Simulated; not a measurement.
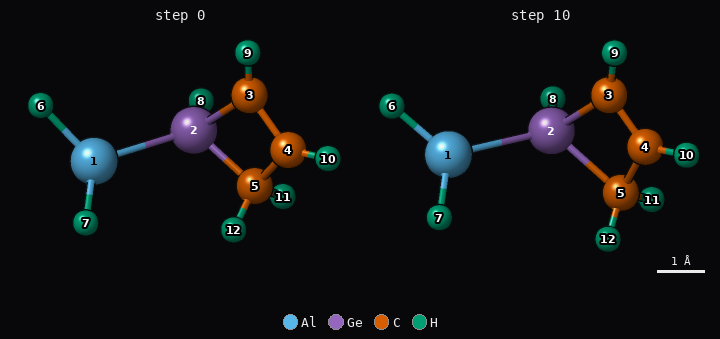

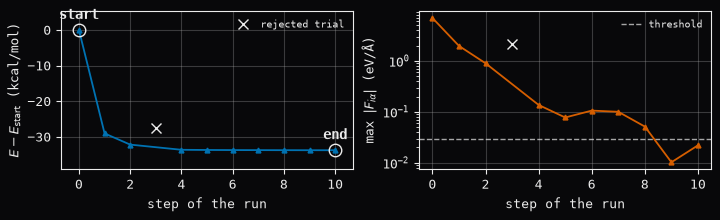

First and last geometry of a relaxation of C3H7AlGe (coarse preliminary run), with the history of the run. The picture is a ball-and-stick view, seen face on.

The start comes from a force field.

All numbers below come from RKS PBE-D4/def2-SVP.

The input:
```yaml
crystal:
  periodic: [false, false, false]
  atoms:
    - {symbol: Al, position_ang: [-0.149600, 1.482400, 1.980400]}
    - {symbol: Ge, position_ang: [-0.931000, -0.059000, 0.260600]}
    - {symbol: C, position_ang: [-0.197900, 0.324900, -1.489100]}
    - {symbol: C, position_ang: [0.806600, -0.730600, -1.492900]}
    - {symbol: C, position_ang: [0.344200, -1.292800, -0.165300]}
    - {symbol: H, position_ang: [-0.940800, 2.950800, 2.097700]}
    - {symbol: H, position_ang: [1.273000, 1.354100, 2.631000]}
    - {symbol: H, position_ang: [-2.334200, -0.594800, 0.193500]}
    - {symbol: H, position_ang: [-0.371900, 1.126300, -2.149800]}
    - {symbol: H, position_ang: [1.465300, -1.070400, -2.195900]}
    - {symbol: H, position_ang: [-0.100100, -2.304000, -0.216700]}
    - {symbol: H, position_ang: [1.213300, -1.242000, 0.580500]}
basis:
  gaussian: {orbitals: def2-SVP}
hamiltonian: {xc: pbe, dispersion: d4}
relax: {f_tol: 0.03, max_steps: 200}
```

What do the curves and the structures tell?

Answer. It converged. Over 9 accepted moves (10 points after the start) the energy falls by 33.8 kcal/mol. Largest force component: 7 eV/Å at the start, 0.022 eV/Å at the end. The line search rejected the trial step at point 3 of the run, counted from 0. The largest move after the best rigid fit is that of H12, 0.38 Å. Largest moves by element: H 0.38 Å, Al 0.21 Å, C 0.20 Å, Ge 0.07 Å. Near-neighbour distances that change, for instance: Ge2–C5 1.825 → 2.028 Å, C3–C4 1.457 → 1.358 Å, C4–H10 1.022 → 1.110 Å, Al1–H6 1.672 → 1.606 Å. Among the angles between lasting bonds that change: C3–C4–C5 93.2° → 109.6°, Ge2–C5–C4 99.6° → 86.2°, C5–C4–H10 132.6° → 124.1°.

Run time: a run of the calculation behind this (12 atoms in its input) took 9.5 s of wall time on 4 threads of Intel Xeon 6975P-C. The host was shared with other jobs. The program was a development build.
